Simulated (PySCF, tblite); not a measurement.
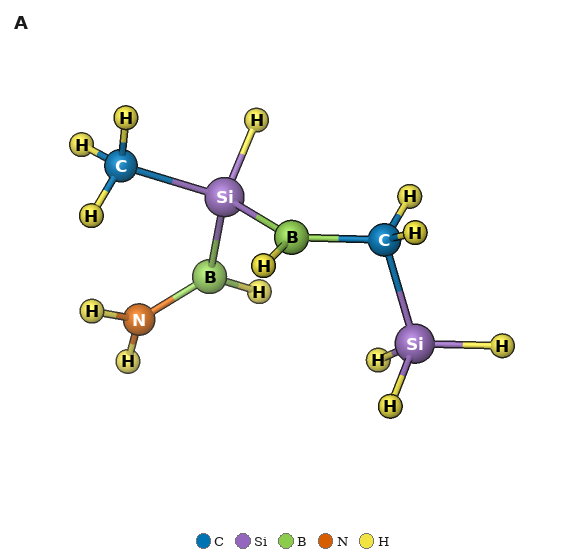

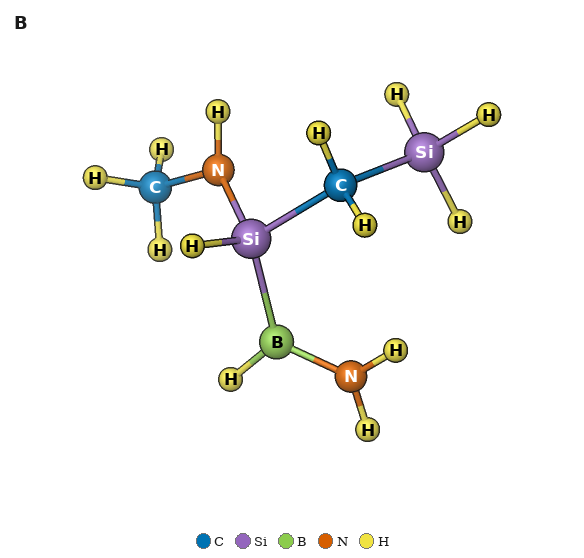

Two related species, optimised with GFN2-xTB; properties computed with PySCF 2.14.0. Both: charge 0, singlet.

Identify both.

A is C2H13B2NSi2 (C[Si@H](BN)BC[SiH3]), B is C2H13BN2Si2 (CN[Si@@H](BN)C[SiH3]).

Compare them. With PBE0/pcSseg-1: dipole moment (D), HOMO–LUMO gap (eV), HOMO energy (Kohn–Sham orbital) (eV).

```
                            quantity      A      B
                   dipole moment (D)   1.72   1.18
                  HOMO–LUMO gap (eV)   5.56   5.79
HOMO energy (Kohn–Sham orbital) (eV)  −7.27  −6.29
```

Each is one conformer, and GFN2-xTB frequency runs at these geometries show minima.

The geometry is semi-empirical. Around B, Si such bond lengths and angles can be off by a tenth of an ångström or more and by several degrees, and values that hang on the shape move with them.

Wall time of the runs with 20 atoms in the input: PBE0/pcSseg-1 NMR shielding in PySCF (2 runs), 60 to 76 s each. They ran on one thread of Arm Neoverse N1. The hosts were shared with other jobs.
